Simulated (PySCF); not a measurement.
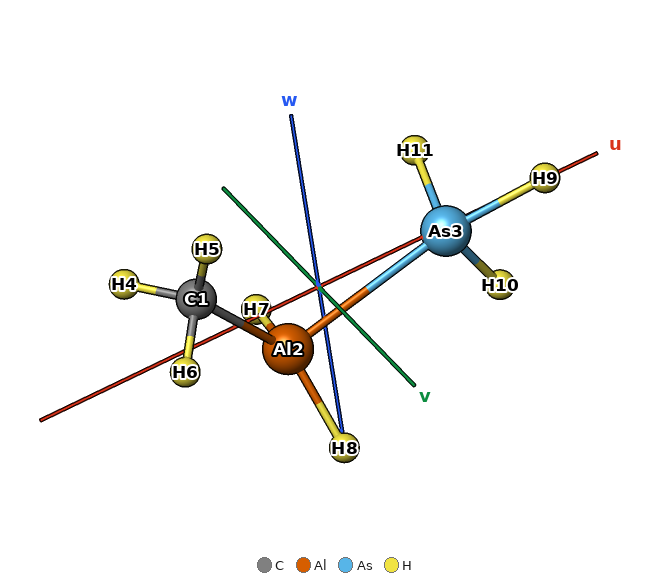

The lines u, v and w are the principal axes of the static dipole polarisability. Geometry: a frame of a GFN2-xTB molecular-dynamics simulation, not a minimum. Computed with PBE0/def2-SVPD (PySCF 2.14.0).

Question. Along which axis is the molecule most polarisable, and along which least?

Answer. Most along u, least along v.

Question. Give the three principal values.

Answer. u 102.7, v 70.7, w 74.2 bohr³; mean 82.5, anisotropy 30.4 bohr³.

Time and hardware: the TDDFT PBE0/def2-SVPD run behind this (11 atoms in its input) took 8.9 s of wall time on one thread of Arm Neoverse V1, with a peak memory of 0.68 GiB. The host was shared, so the time is rough.
